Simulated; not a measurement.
For Se³⁺ in [Ar] 3d10 4s2 4p1, the spin moment of the 4p shell is fixed at a series of values. Computed with the in-house radial solver: non-relativistic Kohn-Sham, LDA (Slater exchange, Perdew-Wang correlation), spin-polarised, spherical densities, point nucleus. Wanted, and plotted below: the energy and the exchange splitting.

The energy falls with the moment, to −0.277 eV at M = 1 μB, the largest moment run; with one electron or hole in the shell the exact energy would hardly depend on M, so most of the fall is the functional's fractional-spin error. A fit E = −I M²/4 gives an exchange integral I of about 1.1 eV, and the exchange splitting grows nearly in proportion to M, to 1.12 eV (1.1 eV per μB).

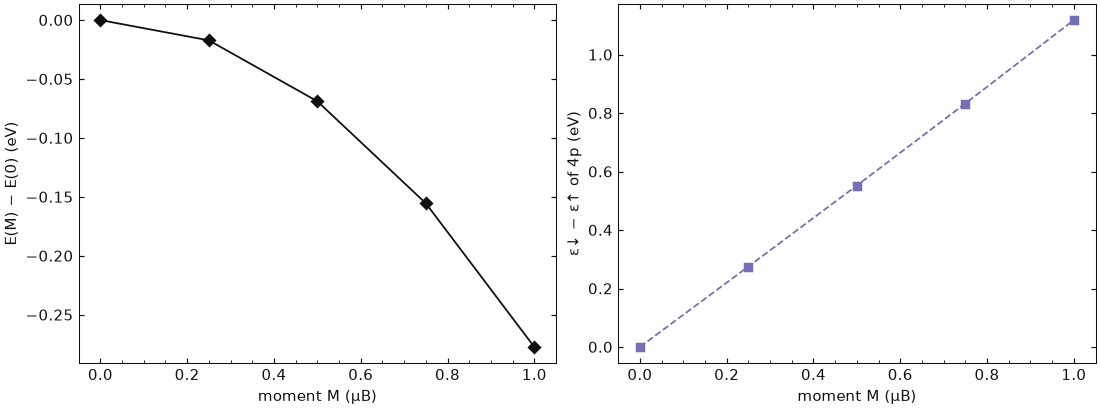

Timing: 5 timed runs behind this took 0.13 to 0.15 s of wall time each (median 0.14 s), on one thread (processor not recorded).
